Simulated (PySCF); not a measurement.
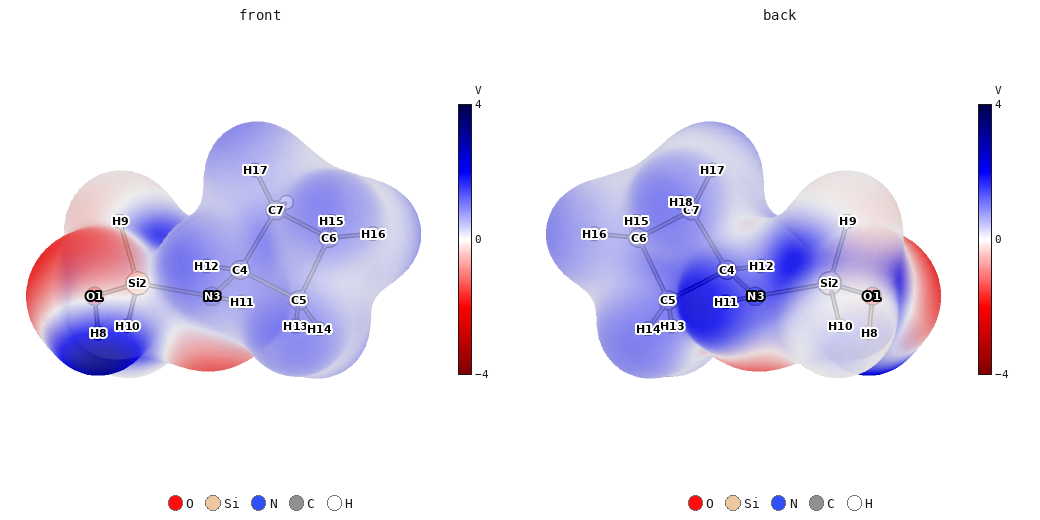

The picture shows: C$_{4}$H$_{11}$NOSi (SMILES O[SiH2]NC1CCC1). The electrostatic potential painted on the density surface at 0.004 e/bohr³, seen from the front and from behind; the colour scale runs from red (negative) to blue (positive).

Geometry: GFN2-xTB.

These are results of PySCF 2.14.0, PBE0/def2-SVPD, SCF density, gas phase, not measurements.

```xyz
18

O     3.0967   -0.1498   -1.0796
Si    2.4220    0.2171    0.3519
N     0.8060   -0.3840    0.3868
C    -0.1620   -0.1121   -0.6340
C    -1.3876   -1.0472   -0.6937
C    -2.2994    0.1830   -0.8158
C    -1.1174    1.0883   -0.4398
H     3.0681   -1.0426   -1.4132
H     2.6105    1.6649    0.3494
H     3.0581   -0.4672    1.4770
H     0.3657   -0.4665    1.2913
H     0.3640   -0.0598   -1.5882
H    -1.4147   -1.7551   -1.5192
H    -1.5296   -1.5880    0.2406
H    -2.6472    0.3487   -1.8330
H    -3.1540    0.2101   -0.1430
H    -0.9411    1.9513   -1.0772
H    -1.1467    1.4150    0.5985
```

Describe the electrostatic potential map.

The most negative region (about −1.7 V, or −39 kcal/mol for a unit charge) lies over O1, the most positive (about +3.2 V, or +74 kcal/mol for a unit charge) over H8. O1 is a likely acceptor of a hydrogen bond.

What dipole moment does the calculation give?

Its dipole moment is 1.72 D.

The TDDFT PBE0/def2-SVPD run behind this (18 atoms in its input) needed 37 s of wall time on one thread of Arm Neoverse V2, with a peak memory of 0.92 GiB. The host was shared, so the time is rough.
